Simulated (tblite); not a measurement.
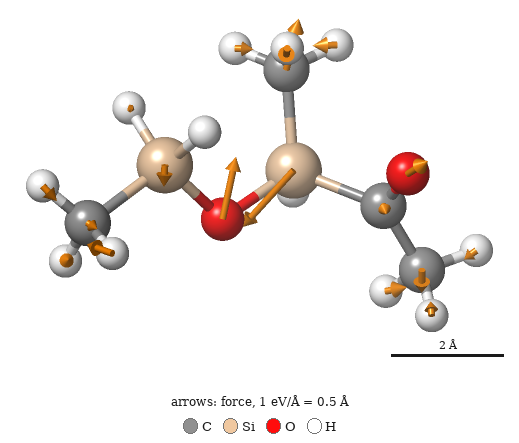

Starting geometry of C4H12O2Si2 with the computed forces as orange arrows. Style: ball-and-stick. Shown at a tilt.

Level of theory: GFN2-xTB geometry optimisation, gas phase (tblite). 

What follows when this structure is relaxed?

Answer. It isn't relaxed: the largest force vector, on a Si atom, is 2.90 eV/Å. The final displacements have little in common with the starting forces (cosine between the two patterns 0.12). Over 176 geometry steps the energy falls by 0.937 eV. The largest move after the best rigid fit is that of an O atom, 2.19 Å. Largest moves by element: O 2.19 Å, H 1.54 Å, C 1.06 Å, Si 0.60 Å. Among the contacts that change: O–Si 1.718 → 1.610 Å, C–Si 1.863 → 1.930 Å, C–Si 1.833 → 1.896 Å, O–Si 1.693 → 1.643 Å. Among the angles between lasting bonds that change: Si–O–Si 113.3° → 147.2°, O–Si–H 111.7° → 100.5°, C–Si–H 106.3° → 112.6°. Among other motions, groups turn about O–Si by about 130°, O–Si by about 125°, C–Si by about 85°.

Time and hardware: the GFN2-xTB geometry optimisation behind this (20 atoms in its input) took 3 s of wall time on one thread of Intel Xeon at 2.7 GHz, with a peak memory of 0.18 GiB. The host was shared, so the time is rough.
